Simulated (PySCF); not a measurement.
System: C$_{6}$H$_{10}$NS (charge +1).

Input file:

```
{"job": {"kind": "nmr", "xc": "PBE0", "basis": "pcSseg-1", "pop": false}, "charge": 1, "multiplicity": 1}
C     -1.095455     1.866322     0.098458
C     -0.487785     0.812510    -0.729875
C     -1.112821    -0.586328    -0.784333
C     -2.173353    -0.752136     0.193213
N     -2.987302    -0.895228     0.977926
C      0.071613    -1.520084    -0.455148
S      1.105730    -0.104385     0.083569
C      2.734435    -0.327466     0.942590
H     -2.018909     2.180591    -0.400405
H     -1.366148     1.516902     1.093394
H     -0.455929     2.744105     0.166263
H     -0.089901     1.161296    -1.681088
H     -1.522709    -0.783008    -1.782119
H      0.499790    -2.020984    -1.321217
H     -0.131799    -2.236980     0.338563
H      3.374736    -0.893460     0.273108
H      3.118495     0.674580     1.105977
H      2.537311    -0.836249     1.881124
```

Launched as:

```sh
OMP_NUM_THREADS=1 python ens_run.py task.json out
```

Geometry: GFN2-xTB.

Computed with PBE0/pcSseg-1, SCF density, gas phase, non-relativistic (PySCF 2.14.0).

Q: What can the converged electron density and electron localisation function tell about the bonding?

A: C–N (1.14 Å): ρ is about 3.6 e/Å³ halfway; the ELF peaks at about 0.85 between the atoms: a multiple bond.
C–C (1.45 Å): the density is about 1.8 e/Å³ at the midpoint; the ELF peaks at about 0.95 between the atoms (localised, covalent bonding).
C–H (1.09 Å): the density is about 2 e/Å³ at the midpoint; the ELF climbs to about 1 towards the hydrogen, as it does in any bond to H (an ordinary covalent bond to hydrogen).
C–C (1.53 Å): the density is about 1.7 e/Å³ at the midpoint; the ELF peaks at about 0.95 between the atoms (a shared electron pair).

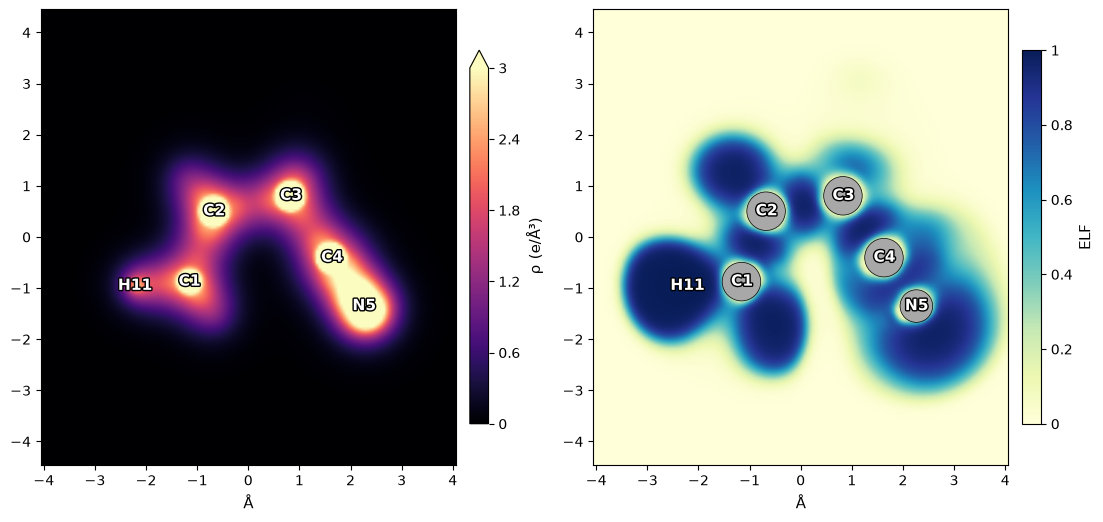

Computed electron density and electron localisation function on the plane of atoms C2, C3 and C4, in this order. Grey discs cover the atomic cores in the ELF map. 

The PBE0/pcSseg-1 NMR shielding run behind this (18 atoms in its input) took 32 s (wall time) on one thread of Arm Neoverse V2, with a peak memory of 0.92 GiB. The host was shared, so the time is rough.
